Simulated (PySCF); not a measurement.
## NMR shielding calculation, with input and output: C$_{2}$H$_{16}$N$_{2}$O$_{2}$Si$_{4}$

The run: NMR shielding calculation of C$_{2}$H$_{16}$N$_{2}$O$_{2}$Si$_{4}$, SMILES C[Si@H](N[Si@H](C)O)N[Si@H](O)[SiH3]. Method and program: GIAO PBE0/6-31G* NMR shielding, non-relativistic, gas phase (PySCF 2.14.0).

The geometry comes from this level: GFN2-xTB. Figures and captions count atoms from 1; the log counts them from 0 in places.

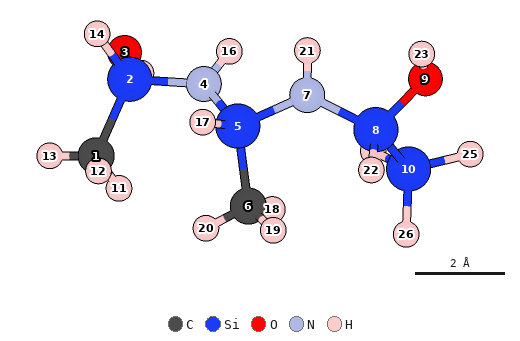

Fig. 1: The structure as given in the input (ball-and-stick view, seen at an oblique angle; atoms are numbered from 1 in the order of the input).

### The input
```
{"job": {"xc": "PBE0", "basis": "6-31G*", "kind": "nmr", "pop": false}, "charge": 0, "multiplicity": 1}
C     -2.806245    -0.537113    -2.358036
Si    -2.925910    -1.066717    -0.544879
O     -4.105640    -0.295828     0.276299
N     -1.398924    -0.740271     0.203207
Si     0.207652    -0.882020    -0.433987
C      0.669024     0.581481    -1.541517
N      1.272096    -0.880441     0.929503
Si     2.737109     0.015209     1.183201
O      3.383633    -0.460886     2.605909
Si     2.399838     2.267015     1.474862
H     -2.549150     0.514072    -2.456093
H     -2.046297    -1.110297    -2.877229
H     -3.748903    -0.694477    -2.873366
H     -3.367065    -2.451020    -0.383693
H     -4.119510     0.655974     0.335210
H     -1.445706    -0.643297     1.204888
H      0.331205    -2.155282    -1.167124
H      0.537412     1.529670    -1.028342
H      1.707384     0.515391    -1.848902
H      0.059861     0.601693    -2.438636
H      0.994770    -1.490284     1.681038
H      3.648813    -0.400470     0.100670
H      3.590926    -1.376408     2.775633
H      0.989060     2.645469     1.657258
H      3.107315     2.846989     2.623360
H      2.856204     3.034463     0.305253
```

The first line tells a small driver script what to run in PySCF; the rest is the geometry in Å.

Run on 1 CPU thread, shared host.

Run as:
```bash
OMP_NUM_THREADS=1 python <driver script> task.json out
```

### The program's output
```
coarse grid: 22888 points
cycle   1  E = -1502.8456337356  dE =  9.234e-01  |g| = 1.147e+00  |ddm| = 4.478e+00
cycle   2  E = -1502.6045238976  dE =  2.411e-01  |g| = 1.583e+00  |ddm| = 2.319e+00
cycle   3  E = -1503.1076768314  dE = -5.032e-01  |g| = 1.352e-01  |ddm| = 1.507e+00
cycle   4  E = -1503.1112021214  dE = -3.525e-03  |g| = 5.145e-02  |ddm| = 1.540e-01
cycle   5  E = -1503.1118010744  dE = -5.990e-04  |g| = 1.170e-02  |ddm| = 5.469e-02
cycle   6  E = -1503.1118301841  dE = -2.911e-05  |g| = 4.514e-03  |ddm| = 1.583e-02
cycle   7  E = -1503.1118349736  dE = -4.790e-06  |g| = 4.476e-04  |ddm| = 4.242e-03
final grid: 200472 points
cycle   8  E = -1502.9918316754  dE = -2.448e-05  |g| = 1.089e-02  |ddm| = 2.342e-02
cycle   9  E = -1502.9918101347  dE =  2.154e-05  |g| = 1.484e-02  |ddm| = 2.235e-02
cycle  10  E = -1502.9918595732  dE = -4.944e-05  |g| = 1.348e-03  |ddm| = 1.314e-02
cycle  11  E = -1502.9918599860  dE = -4.128e-07  |g| = 1.068e-04  |ddm| = 1.224e-03
cycle  12  E = -1502.9918599886  dE = -2.589e-09  |g| = 4.422e-05  |ddm| = 1.815e-04
cycle  13  E = -1502.9918599892  dE = -5.580e-10  |g| = 1.053e-05  |ddm| = 6.735e-05
```

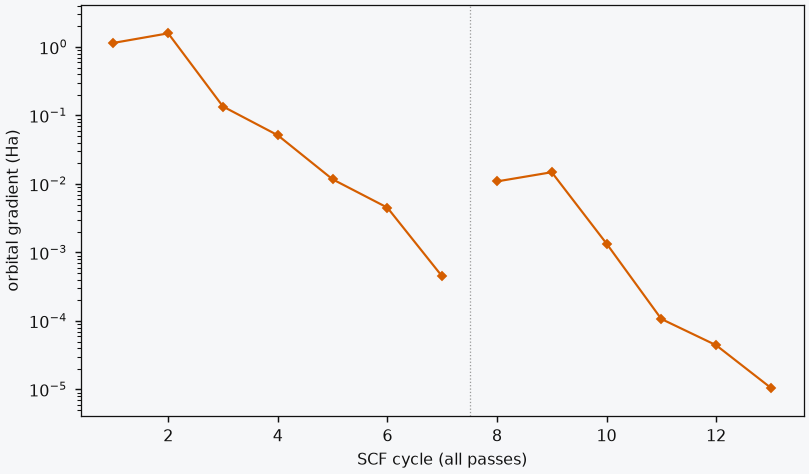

Fig. 2: Convergence of the self-consistent field: orbital gradient against the SCF cycle. The dotted line marks the change from a coarse to the final integration grid. The first 7 cycles use a coarse grid, the final grid takes over at cycle 8, and the field converges after 13 cycles in all.

```
converged SCF energy = -1502.9918599892

GIAO shielding tensors (ppm)
atom      isotropic    diamagn.    paramagn.     s11        s22        s33       span
  0 C      193.203     254.137     -60.934    187.449    191.480    200.680     13.230
  1 Si     421.534     881.005    -459.471    397.071    428.265    439.266     42.195
  2 O      289.510     389.853    -100.343    266.008    296.391    306.131     40.123
  3 N      222.421     328.307    -105.886    178.109    227.488    261.666     83.557
  4 Si     427.327     885.913    -458.586    397.588    433.202    451.190     53.602
  5 C      193.050     257.961     -64.911    188.538    189.847    200.764     12.226
  6 N      233.936     327.892     -93.955    189.481    237.252    275.076     85.595
  7 Si     405.418     879.326    -473.907    369.422    414.297    432.536     63.114
  8 O      301.355     384.947     -83.592    268.961    297.546    337.559     68.598
  9 Si     494.008     883.061    -389.052    472.221    502.199    507.605     35.384
 10 H       32.401      33.550      -1.149     28.426     31.726     37.051      8.625
 11 H       32.501      32.439       0.062     28.047     32.007     37.448      9.402
 12 H       32.307      28.172       4.135     27.704     29.054     40.162     12.458
 13 H       26.975      29.371      -2.396     23.377     24.668     32.880      9.504
 14 H       31.038      30.529       0.509     23.932     26.892     42.288     18.356
 15 H       32.434      35.637      -3.202     24.477     31.996     40.830     16.352
 16 H       26.718      32.790      -6.072     22.932     25.431     31.791      8.858
 17 H       32.282      36.908      -4.626     28.575     30.779     37.493      8.918
 18 H       32.451      34.164      -1.712     27.988     30.775     38.591     10.603
 19 H       32.232      34.696      -2.464     26.902     31.059     38.734     11.831
 20 H       33.080      34.167      -1.086     24.885     32.055     42.301     17.416
 21 H       26.072      30.192      -4.121     22.413     24.878     30.924      8.511
 22 H       31.094      27.403       3.691     23.174     26.696     43.414     20.240
 23 H       28.854      33.166      -4.312     25.350     28.524     32.688      7.338
 24 H       28.805      29.144      -0.339     25.121     26.636     34.658      9.538
 25 H       28.895      30.766      -1.871     25.634     27.572     33.481      7.847
```

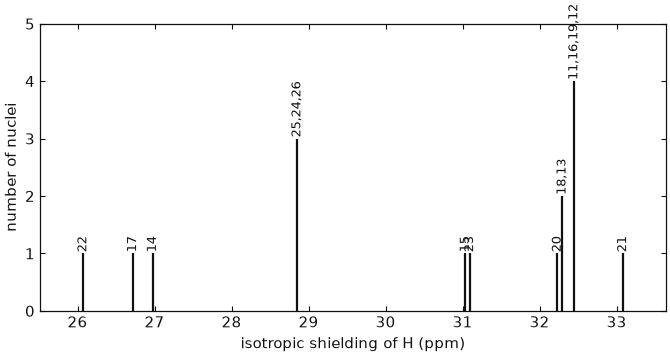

Fig. 3: Isotropic shieldings of the hydrogen nuclei in this fixed geometry, labelled by atom number; shielding grows to the right, so chemical shift grows to the left. The least shielded is H22 (26.1 ppm), the most shielded H21 (33.1 ppm).

### Key numbers

| quantity | value |
| --- | --- |
| outcome | converged |
| total energy | −1502.991860 hartree |
| HOMO | −6.85 eV |
| LUMO | 0.14 eV |
| dipole moment | 0.49 D |
| isotropic shielding, C | 193.0 to 193.2 ppm |
| isotropic shielding, Si | 405.4 to 494.0 ppm |
| isotropic shielding, O | 289.5 to 301.4 ppm |
| isotropic shielding, N | 222.4 to 233.9 ppm |
| isotropic shielding, H | 26.1 to 33.1 ppm |
| wall time | 43 s |
| peak memory | 0.98 GiB |

Hardware: one thread of Arm Neoverse V1. The machine was shared with other jobs.
